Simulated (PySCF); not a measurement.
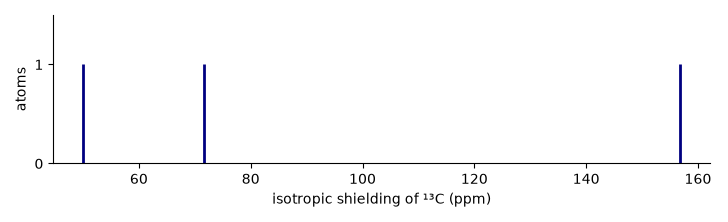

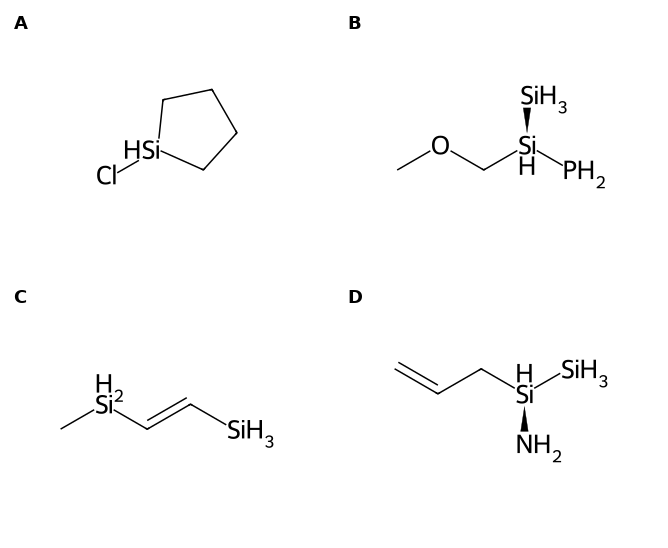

The sticks are computed shieldings of one of the molecules, for one fixed geometry (PBE0-D3(BJ)/def2-SVP) with near-equal lines merged to their mean. Low shielding means a high chemical shift. Method: GIAO KT2/pcSseg-1 NMR shielding, non-relativistic, gas phase (PySCF 2.14.0).

> Which molecule gives this pattern?

D, `C=CC[Si@H](N)[SiH3]`. Its 3 C atoms give lines at 50.0, 71.6, 156.8 ppm.

Run times: 4 timed runs behind this (KT2/pcSseg-1 NMR shielding; inputs of 15 to 17 atoms) took 18 to 32 s of wall time each, on one thread (processor not recorded).
